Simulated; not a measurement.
## Electronic structure of H$_{4}$NSi···Cl···CH$_{4}$ in real space

```
atom    x (Å)    y (Å)    z (Å)
  Si  -0.7450   0.0631   0.3360
  Cl   0.5705  -2.2613   0.1238
   H  -1.8288  -0.8272  -0.0981
   H  -1.2225   1.4707   0.1960
   N  -0.0502   0.0773   1.8645
   H   0.5199  -0.7397  -0.7267
   C   0.4829   0.3516  -1.3641
   H   0.4369  -0.7181   2.2401
   H   0.0228   0.9266   2.3981
   H   1.0117   1.2191  -0.9737
   H   1.1751  -0.1941  -2.0171
   H  -0.3732   0.6320  -1.9787
```

A transition-state structure; geometry: PBE0-D4/def2-TZVP.

Level of theory: RKS PBE0-D4/def2-TZVPP.

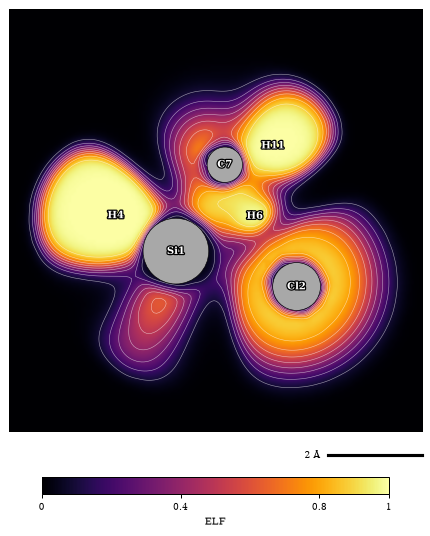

Figure 1. ELF on the plane of atoms H6, C7 and H11. Grey discs cover the atomic cores.

### What do the fields say about this system?

- Atoms in the plane: Si, Cl, H and C.
- C7···Si1 (2.12 Å): the ELF peaks at about 0.85 between the atoms.
- Cl2···H6 (1.74 Å): the ELF climbs to about 0.95 towards the hydrogen, whose own shell it is.
- C–H (1.10 Å): the ELF climbs to about 1 towards the hydrogen; a covalent bond by its length.
- Si–H (1.49 Å): the ELF climbs to about 1 towards the hydrogen.

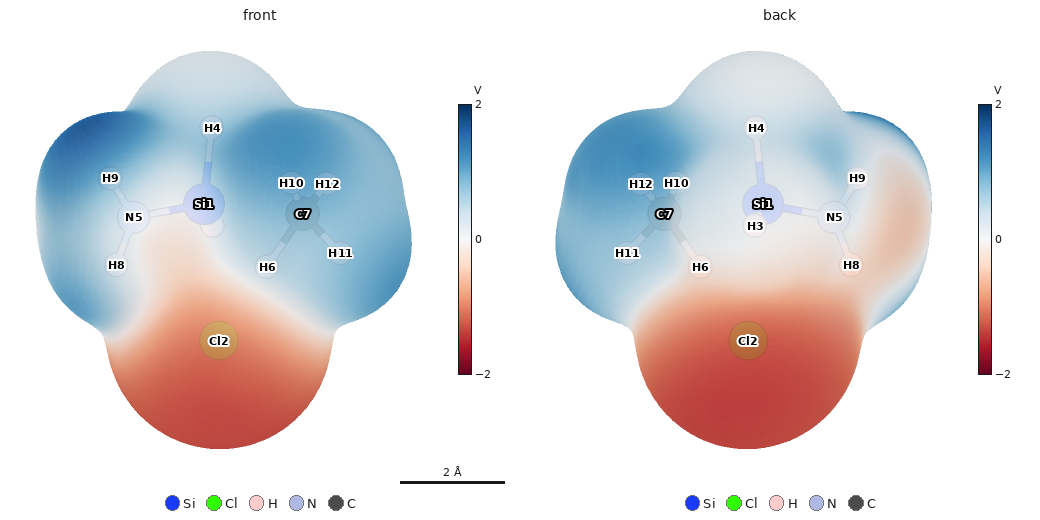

Figure 2. The molecular electrostatic potential painted on the density surface at 0.001 e/bohr³, seen from the front and from behind; red is negative and blue positive.

### Describe the electrostatic potential map.

The most negative region (about −1.4 V) lies over Cl2, the most positive (about +1.7 V) over H9.

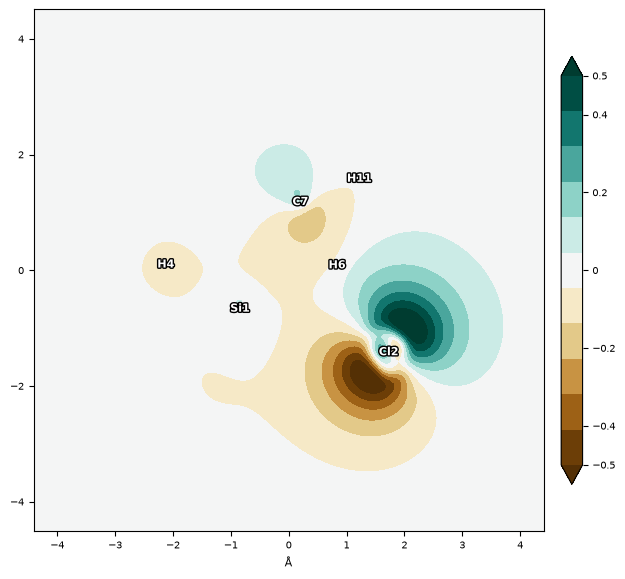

Figure 3. The HOMO−1 on the plane of atoms H6, C7 and H11 (values in Å⁻³ᐟ²; the overall sign is arbitrary).

### Where does this orbital lie, and at what energy?

By Hirshfeld shares it lies mainly on Cl2 (about 75 %) and N5 (about 10 %); largely a lone pair of Cl2. Its energy is −7.63 eV.

Run time: the PBE0-D4/def2-TZVPP run behind this (12 atoms in its input) took 2.5 s on 4 threads of Arm Neoverse V2. The command was `dft run in.yaml --threads 4 --pin off --events-out ev --progress --plain --max-ram 9574MiB`. The host was shared with other jobs. The program was a development build.
